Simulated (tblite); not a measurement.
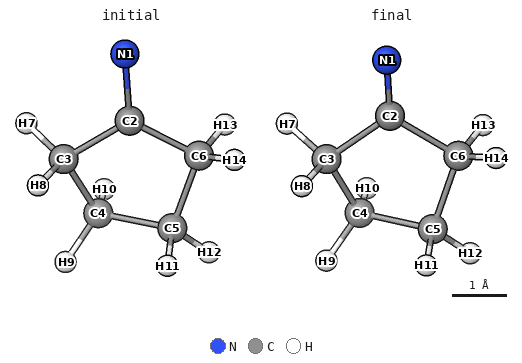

The structure of C5H8N (multiplicity 2) before (left) and after (right) a relaxation, at one scale.

The picture is a ball-and-stick view, seen at a tilt.

Level of theory: tblite 0.8.0, GFN2-xTB geometry optimisation, gas phase. 

**What changed between the two?**

The energy falls by 135.4 kJ/mol in 29 geometry steps. The largest move after the best rigid fit is that of N1, 0.13 Å. By element the largest moves are N 0.13 Å, C 0.10 Å, H 0.06 Å. Near-neighbour distances that change, for instance: N1–C2 1.454 → 1.218 Å, C2–C6 1.493 → 1.530 Å, C2–C3 1.505 → 1.530 Å, C4–H10 1.112 → 1.092 Å. Among the angles between lasting bonds that change: C3–C2–C6 114.7° → 106.9°, C2–C3–C4 99.9° → 105.1°, N1–C2–C3 121.8° → 126.5°. Cost: 0.12 s on 1 thread of Arm Neoverse V1, with other jobs on the host.
